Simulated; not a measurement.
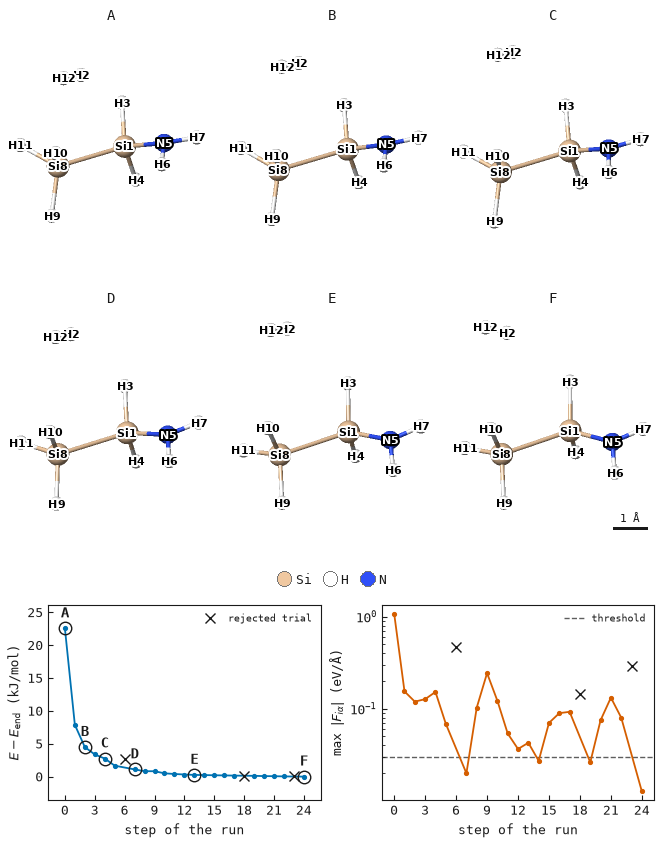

Frames of a relaxation of Si2NH9, marked on the history of the run. Style: ball-and-stick. Shown face on.

The run was meant to prepare an end point of a later path (reaction) calculation, from a guessed geometry; whether the relaxed structure still is that end point isn't judged here.

Computed with RKS BHLYP-D4/6-31G* in the program.

Input
```yaml
crystal:
  periodic: [false, false, false]
  atoms:
    - { symbol: Si, position_ang: [-0.733412, -0.063624, -0.514884] }
    - { symbol: H, position_ang: [0.035632, -0.059226, 2.043464] }
    - { symbol: H, position_ang: [0.488486, 0.608846, -0.024301] }
    - { symbol: H, position_ang: [-1.041893, 0.600631, -1.811893] }
    - { symbol: "N", position_ang: [-0.429873, -1.765325, -0.629206] }
    - { symbol: H, position_ang: [-1.211306, -2.398829, -0.582291] }
    - { symbol: H, position_ang: [0.260504, -2.114692, -1.272062] }
    - { symbol: Si, position_ang: [-2.486596, 0.250065, 0.872631] }
    - { symbol: H, position_ang: [-3.750913, 0.343066, 0.104617] }
    - { symbol: H, position_ang: [-2.632265, -0.872721, 1.8247] }
    - { symbol: H, position_ang: [-2.333641, 1.502865, 1.643235] }
    - { symbol: H, position_ang: [-0.445223, -0.160555, 2.54819] }
basis:
  gaussian: { orbitals: "6-31G*" }
hamiltonian:
  xc: { name: BHLYP }
  dispersion: d4
relax:
  f_tol: 0.03
  max_steps: 50
```

Command:
```bash
dft run input.yaml --threads 1 --pin off --max-ram 2048MiB --backend cpu --events-out ev --progress --plain --runs-dir out
```

### What happens along the run?

H12 moves most after the best rigid fit: 1.19 Å. By element the largest moves are H 1.19 Å, N 0.51 Å, Si 0.18 Å. Some distances before and after: Si1–Si8 2.258 → 2.335 Å, H2–H12 0.704 → 0.735 Å. Among other motions, groups turn about Si1–Si8 by about 40°. The energy falls by 22.6 kJ/mol in 21 accepted moves (24 points after the start). The largest force component goes from 1.1 to 0.013 eV/Å. The line search rejected the trial steps at points 6, 18, 23 of the run, counted from 0. The forces were under the threshold at step 7 (counted from 0), but the run went on from there. From step 0 to 2: H atoms move most (0.38 Å), energy −18.1 kJ/mol. From step 2 to 4: H atoms move most (0.39 Å), energy −1.75 kJ/mol. From step 4 to 7: H atoms move most (0.28 Å), energy −1.66 kJ/mol. From step 7 to 13: H6 moves most (0.34 Å), energy −0.84 kJ/mol. From step 13 to 24: H12 moves most (0.31 Å), energy −0.26 kJ/mol.

```
step  E − E(0), kJ/mol  largest force component, eV/Å      note
   0              0.00                         1.0771          
   1            -14.67                         0.1542          
   2            -18.05                         0.1194          
   3            -19.18                         0.1271          
   4            -19.80                         0.1522          
   5            -20.88                         0.0688          
   6            -19.90                         0.4656  rejected
   7            -21.45                         0.0199          
   8            -21.72                         0.1029          
   9            -21.73                         0.2433          
  10            -22.05                         0.1221          
  11            -22.15                         0.0539          
  12            -22.23                         0.0366          
  13            -22.29                         0.0427          
  14            -22.31                         0.0272          
  15            -22.35                         0.0702          
  16            -22.37                         0.0896          
  17            -22.39                         0.0925          
  18            -22.39                         0.1439  rejected
  19            -22.43                         0.0262          
  20            -22.47                         0.0750          
  21            -22.48                         0.1320          
  22            -22.52                         0.0800          
  23            -22.47                         0.2918  rejected
  24            -22.55                         0.0127
```

Limits of the set-up: the start holds two separate molecules, 2.2 Å apart at their closest, whose relative position is a soft coordinate.

A run of the BHLYP-D4/6-31G* relaxation behind this (12 atoms in its input) needed 88 s (wall time) on one thread of Arm Neoverse V1, with a peak memory of 0.14 GiB. The host was shared, so the time is rough. The program was a development build.
